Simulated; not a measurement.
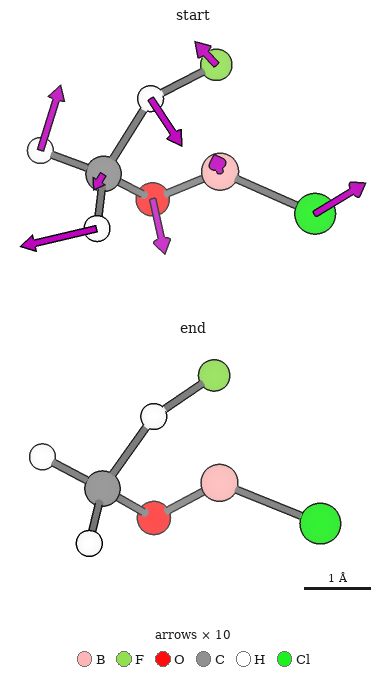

The structure of CH3BClFO before (top) and after (bottom) a constrained relaxation, at one scale. The purple arrows give the displacements, 10 times their true length.

A ball-and-stick model, seen face on.

The reaction that was planned forms F2–H5, B1–C4 and breaks B1–F2, C4–H5 (atoms numbered from 1 in input order).

Computed with RKS PBE0-D4/def2-SVP.

Input file:
```yaml
crystal:
  periodic: [false, false, false]
  atoms:
    - {symbol: B, position_ang: [-0.070300, -0.973400, -0.044100]}
    - {symbol: F, position_ang: [0.193100, -0.487500, -1.632100]}
    - {symbol: O, position_ang: [-1.017200, -0.311700, 0.563300]}
    - {symbol: C, position_ang: [-0.125100, 0.848500, 0.345900]}
    - {symbol: H, position_ang: [0.324500, 0.492600, -0.920400]}
    - {symbol: Cl, position_ang: [0.937500, -2.274100, 0.311200]}
    - {symbol: H, position_ang: [-0.773200, 1.705300, 0.178600]}
    - {symbol: H, position_ang: [0.530700, 1.000400, 1.197500]}
basis:
  gaussian: {orbitals: def2-SVP}
hamiltonian: {xc: pbe0, dispersion: d4}
relax: {f_tol: 0.08, max_steps: 120, escape_saddle: false, constraints: [{distance: [1, 4]}, {distance: [0, 3]}, {distance: [0, 1]}, {distance: [3, 4]}]}
```

> What changed between the two?

The optimiser took 4 steps. H8 moves most after the best rigid fit: 0.12 Å. By element the largest moves are H 0.12 Å, Cl 0.11 Å, O 0.10 Å, F 0.05 Å, B 0.04 Å, C 0.03 Å. Near-neighbour distances that change, for instance: B1–H5 1.753 → 1.647 Å, B1–Cl6 1.683 → 1.729 Å, B1–O3 1.305 → 1.320 Å, C4–H7 1.087 → 1.100 Å. Among the angles between lasting bonds that change: O3–B1–Cl6 136.7° → 131.9°, H5–C4–H7 104.7° → 101.2°, O3–C4–H7 106.3° → 108.7°. The run took roughly 17 core-seconds on a shared host.
